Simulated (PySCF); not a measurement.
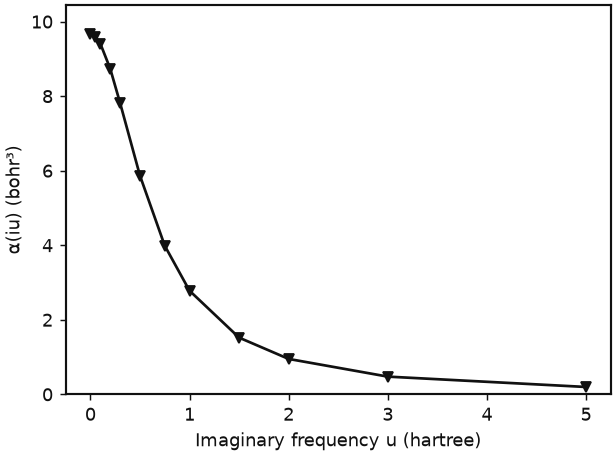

Dipole polarisability at imaginary frequency of Se²⁺ ([Ar] 3d¹⁰ 4s² 4p²). Coupled response at the PBE level; PySCF, dyall-av2z, non-relativistic, unrestricted single determinants, no spin-orbit coupling.

> What follows from the curve?

The static dipole polarisability is 9.66 bohr³; α(iu) falls to half of it near u = 0.63 hartree. The Casimir–Polder integral gives C₆ = 44.1 hartree bohr⁶ for two such species.
